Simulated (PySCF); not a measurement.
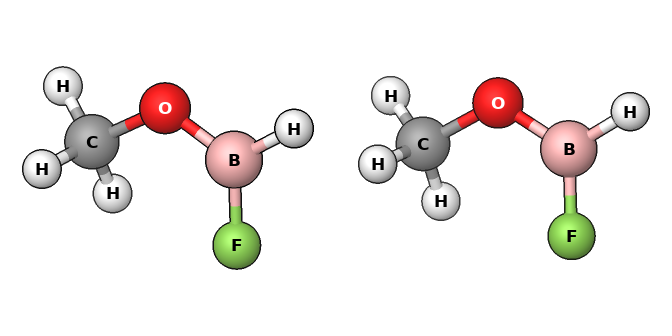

The same structure drawn twice, from different directions.

Computed geometry: PBE0-D4/def2-TZVP optimisation. No frequency run is at hand to confirm it as a minimum.

**Give the formula.**

CH4BFO, 8 atoms: 1 carbon, 4 hydrogen, 1 boron, 1 fluorine and 1 oxygen.

**What is the point group of this geometry?**

C1.

**How many bonds of each kind are drawn?**

3 C–H, 1 B–H, 1 C–O, 1 B–O, 1 B–F. Sticks follow a distance rule.

**How many atoms are distinct by symmetry?**

8: 1 B, 1 H, 1 O, 1 C, 1 H, 1 F, 1 H, 1 H.

The PBE0-D4/def2-TZVP run behind this (8 atoms in its input) needed 8 min of wall time on 4 threads of AMD EPYC. The host was shared with other jobs, which can slow a run.
